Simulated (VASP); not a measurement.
# Density of states by layer: Pt(111)

A slab of 7 layers with Pt(111) faces, relaxed. A PBEsol calculation by VASP (a plane-wave cutoff of 320 eV and 12 × 12 × 1 k-points). The curves give the density of states an atom of a layer. Energies come in steps of 0.2 eV.

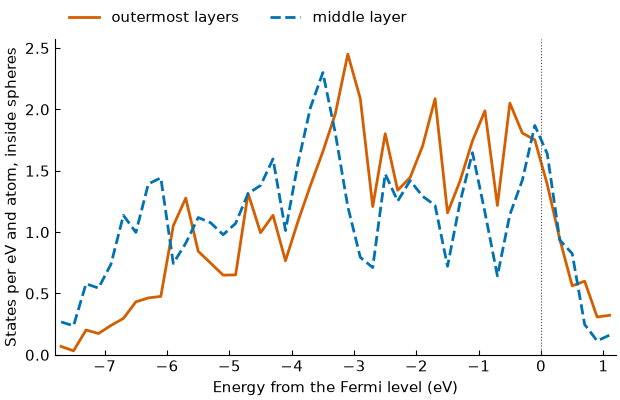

The filled d states are spread less widely at the surface: their standard deviation is 1.8 eV there and 2.0 eV in the middle. The centre of the filled d band lies 0.7 eV higher in the outermost layers. Spin–orbit coupling is left out.

The run (VASP, SCF, PBEsol, Pt, 7 atoms, k-mesh 12×12×1, cutoff 320 eV) took 30 s on 4 MPI ranks of AMD EPYC 7R43 (Zen 3), shared host.
